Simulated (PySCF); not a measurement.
# C₄HF₄PS: a tour of settings, part 2 of 2

PySCF 2.14.0. Atoms count from 0.

### Step 6. Indirect couplings: PW91/3-21G in acetone

Job settings and geometry (Å):

```
{"job": {"kind": "j", "xc": "PW91", "basis": "3-21G", "solvent": "acetone", "scf": {"conv": 1e-07}}, "charge": 0, "multiplicity": 1}
F     -0.421995     2.220306     0.233347
C      0.346266     1.136399     0.089481
P      2.114430     1.289147     0.015064
C      2.278610    -0.401643    -0.154246
S      0.895194    -1.405341    -0.180734
C     -0.213194    -0.106686    -0.003593
C     -1.681372    -0.383060     0.043778
F     -2.360077     0.293258    -0.893656
F     -2.227074    -0.051942     1.224324
F     -1.949330    -1.682285    -0.150104
H      3.223966    -0.905483    -0.249625
```

Method: PW91/3-21G indirect spin-spin coupling, non-relativistic, IEF-PCM acetone.

The log of the run:

```text
final grid: 120296 points
cycle   1  E = -1284.8027048641  dE =  1.209e+00  |g| = 9.747e-01  |ddm| = 4.358e+00
cycle   2  E = -1284.3096651146  dE =  4.930e-01  |g| = 1.963e+00  |ddm| = 2.885e+00
cycle   3  E = -1284.9678668313  dE = -6.582e-01  |g| = 2.228e-01  |ddm| = 2.050e+00
cycle   4  E = -1284.9783986641  dE = -1.053e-02  |g| = 1.006e-01  |ddm| = 3.849e-01
cycle   5  E = -1284.9809496629  dE = -2.551e-03  |g| = 3.473e-02  |ddm| = 1.327e-01
cycle   6  E = -1284.9812473864  dE = -2.977e-04  |g| = 7.088e-03  |ddm| = 4.977e-02
cycle   7  E = -1284.9812586581  dE = -1.127e-05  |g| = 2.487e-03  |ddm| = 1.040e-02
cycle   8  E = -1284.9812603978  dE = -1.740e-06  |g| = 7.554e-04  |ddm| = 4.469e-03
cycle   9  E = -1284.9812605595  dE = -1.617e-07  |g| = 1.565e-04  |ddm| = 1.023e-03
cycle  10  E = -1284.9812605633  dE = -3.843e-09  |g| = 5.560e-05  |ddm| = 2.104e-04
converged SCF energy = -1284.9812605633

Indirect spin-spin couplings (Hz)
  i      j    bonds     total        FC       PSO       DSO        SD
  0 F    1 C    1   -287.011  -273.792   -14.397     1.424    -0.245
  0 F    2 P    2     -2.133    55.408   -65.181    -0.003     7.643
  0 F    3 C    3      5.508     8.911    -1.939    -0.270    -1.193
  0 F    4 S    3    -12.746    -3.169   -10.506    -0.075     1.004
  0 F    5 C    2     11.127    19.836   -15.145     0.213     6.223
  0 F    6 C    3     -2.499    -2.581    -0.396     0.340     0.138
  0 F    7 F    4      3.652     3.469     2.678     0.831    -3.325
  0 F    8 F    4      2.118     2.998     2.419     0.680    -3.980
  0 F    9 F    4      5.059    -0.276     4.671    -0.995     1.659
  0 F   10 H    4      1.181     2.927    -0.355    -1.501     0.110
  1 C    2 P    1    -49.259   -32.135   -19.329     0.374     1.831
  1 C    7 F    3     -0.436     0.272    -0.386     0.189    -0.511
  1 C    8 F    3      0.137     0.648    -0.129     0.165    -0.548
  1 C    9 F    3      2.339    -1.144     2.575    -0.186     1.094
  1 C   10 H    3      9.593     9.922     0.026    -0.355         -
  2 P    3 C    1    -56.385   -31.384   -30.213     0.280     4.932
  2 P    4 S    2     -7.451    -0.204    -9.224    -0.006     1.983
  2 P    5 C    2     -7.112    -4.382    -1.463     0.067    -1.334
  2 P    6 C    3     -0.929    -1.439     0.283    -0.036     0.263
  2 P    7 F    4     -0.317    -0.096    -0.455    -0.245     0.479
  2 P    8 F    4     -0.567    -0.370    -0.446    -0.244     0.493
  2 P    9 F    4     -2.038    -1.941    -1.178    -0.365     1.445
  2 P   10 H    2     13.964    21.033    -6.118    -0.380    -0.571
  3 C    7 F    4      1.562     1.929     0.304    -0.198    -0.472
  3 C    8 F    4      1.600     2.233     0.099    -0.193    -0.538
  3 C    9 F    4     -1.004    -0.491    -0.235    -0.243    -0.036
  3 C   10 H    1    132.005   130.933    -0.054     1.126         -
  4 S    7 F    3      0.165    -0.097     0.747    -0.042    -0.443
  4 S    8 F    3      0.118     0.082     0.645    -0.033    -0.576
  4 S    9 F    3      1.629     2.492    -1.233     0.073     0.298
  4 S   10 H    2      4.942     6.187    -1.208    -0.038         -
  5 C    7 F    2     29.836    28.466    -0.191     0.361     1.200
  5 C    8 F    2     29.058    27.520    -0.160     0.361     1.337
  5 C    9 F    2     31.290    32.711    -2.428     0.365     0.642
  5 C   10 H    3      3.499     3.920    -0.031    -0.391         -
  6 C    7 F    1   -327.539  -307.981   -26.085     1.791     4.736
  6 C    8 F    1   -328.628  -309.164   -26.004     1.785     4.754
  6 C    9 F    1   -318.022  -300.780   -24.405     1.792     5.370
  6 C   10 H    4      0.959     1.114     0.112    -0.267         -
  7 F    8 F    2     18.153    19.835   -45.908     0.415    43.811
  7 F    9 F    2     48.852    20.104   -16.870     0.411    45.206
  7 F   10 H    5     -0.243     0.044     0.487    -1.068     0.295
  8 F    9 F    2     47.375    20.301   -18.819     0.409    45.485
  8 F   10 H    5     -0.538    -0.195     0.441    -1.047     0.263
  9 F   10 H    5     -0.663     0.002     0.365    -1.005    -0.026
```

It took 11 s on 1 thread of Intel Xeon Platinum 8488C, shared host; peak memory 0.75 GiB.

The basis is not made for couplings: without tight functions at the nuclei these values are rough.

A choice of the couplings up to four bonds, sorted by the number of bonds, with means over like pairs; isotopes 13C, 19F, 1H, 31P, 33S:

| pair | bonds | J (Hz) | Fermi contact (Hz) | dihedral (°) |
| --- | --- | --- | --- | --- |
| C6–F7 | 1 | -324.7 | -306.0 | – |
| F0–C1 | 1 | -287.0 | -273.8 | – |
| C3–H10 | 1 | 132.0 | 130.9 | – |
| P2–C3 | 1 | -56.4 | -31.4 | – |
| C1–P2 | 1 | -49.3 | -32.1 | – |
| F7–F8 | 2 | 38.1 | 20.1 | – |
| C5–F7 | 2 | 30.1 | 29.6 | – |
| P2–H10 | 2 | 14.0 | 21.0 | – |
| F0–C5 | 2 | 11.1 | 19.8 | – |
| P2–S4 | 2 | -7.5 | -0.2 | – |
| P2–C5 | 2 | -7.1 | -4.4 | – |
| S4–H10 | 2 | 4.9 | 6.2 | – |
| F0–P2 | 2 | -2.1 | 55.4 | – |
| F0–S4 | 3 | -12.7 | -3.2 | -180 |
| C1–H10 | 3 | 9.6 | 9.9 | -180 |
| F0–C3 | 3 | 5.5 | 8.9 | 180 |
| C5–H10 | 3 | 3.5 | 3.9 | -180 |
| F0–C6 | 3 | -2.5 | -2.6 | 0 |
| F0–F7 | 4 | 3.6 | 2.1 | – |
| F0–H10 | 4 | 1.2 | 2.9 | – |

Means hide unlike values in this fixed geometry: F7–F8 from 18.2 to 48.9 Hz. They hold only if the pairs exchange fast.

The spin-dipole term was solved for some atoms only; pairs without it lack that part.

The response was solved for the nuclei of F, H, P alone, so couplings that need other nuclei can be missing.

Quadrupole couplings from the field gradients of the same density:

| atom | isotope | eQq/h (MHz) | η |
| --- | --- | --- | --- |
| S4 | 33S | -25.7 | 0.76 |

### Step 7. Run by run: electronic excitations

Excitations and ground-state properties, with basis size and wall time:

```csv
run,lowest singlet (eV),brightest (eV),f,gap (eV),α (Å³),μ (D),functions,time
OPBE/def2-SVPD,4.55,6.48,0.143,3.89,13.45,2.73,231,64 s
PBE0/def2-SVPD,4.87,6.11,0.149,5.58,13.20,3.06,231,2.4 min
PBE0/pcSseg-1 in acetonitrile,5.04,5.04,0.119,5.64,15.75,3.92,189,25 s
```

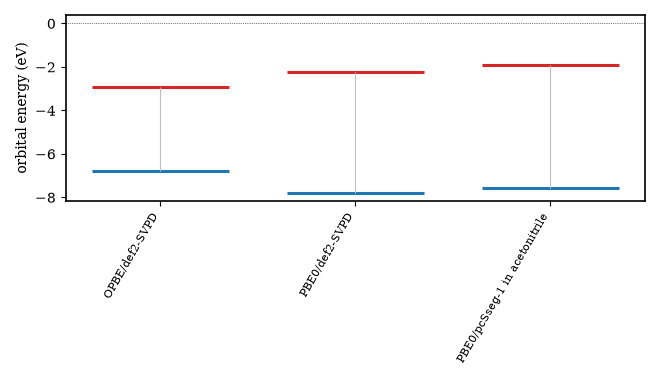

HOMO (blue) and LUMO (red) run by run.

### Step 8. What came out

The summary covers parts 1 to 2.

| quantity | value |
| --- | --- |
| shieldings of C, H, F, P (B3LYP/6-31G, cyclohexane, a mean where the table joins atoms) | C1 10.5, C3 25.6, C5 64.6, C6 68.2, H10 24.1, F7 248.9, F0 279.8, P2 211.2 ppm and more |
| lowest singlet (OPBE/def2-SVPD) | 4.55 eV (272 nm), f = 0.044 |
| brightest single state of those computed | state 10, 6.48 eV, f = 0.143 |
| lowest triplet | 3.28 eV |
| largest coupling of the table (PW91/3-21G) | 1J(C,F) C6–F7, -324.7 Hz (mean over like pairs) |
| range of the lowest singlet | 4.55 to 5.04 eV |

Single values in the summary come from the first sound run of each kind (B3LYP/6-31G; OPBE/def2-SVPD; PW91/3-21G), which need not be the best level. At B3LYP/6-31G: The widest tensor belongs to P2: span 511 ppm, with a paramagnetic part of -757 ppm. NICS(1)zz of -19 ppm above the planar ring from C1 marks a diatropic (aromatic) ring current. The lowest singlet, at 4.55 eV, is HOMO→LUMO 0.50, HOMO−1→LUMO 0.33 and is weak; of the 25 states computed, the strongest absorption comes from state 10 at 6.48 eV. The lowest triplet lies 1.28 eV below the lowest singlet (triplets in Tamm-Dancoff, singlets in full TDDFT). The basis of PW91/3-21G has no polarisation functions, so its couplings are far from converged. Of the pairs tabulated at PW91/3-21G, C6–F7 (mean over like pairs) couples most strongly (-324.7 Hz; Fermi contact -306.0 Hz). Density functionals describe couplings to fluorine poorly, F–F couplings above all, so those rows are rough. The lowest singlet runs from 4.55 eV (OPBE/def2-SVPD) to 5.04 eV (PBE0/pcSseg-1 in acetonitrile), while the orbital gap spans 3.89 to 5.64 eV. Some runs use the Tamm-Dancoff approximation and others full TDDFT, which shifts states apart from functional and basis. The lowest state need not be the same one in every run. The runs solved for a few states only, so the brightest column depends on that window. Couplings from bases without tight functions are rough.
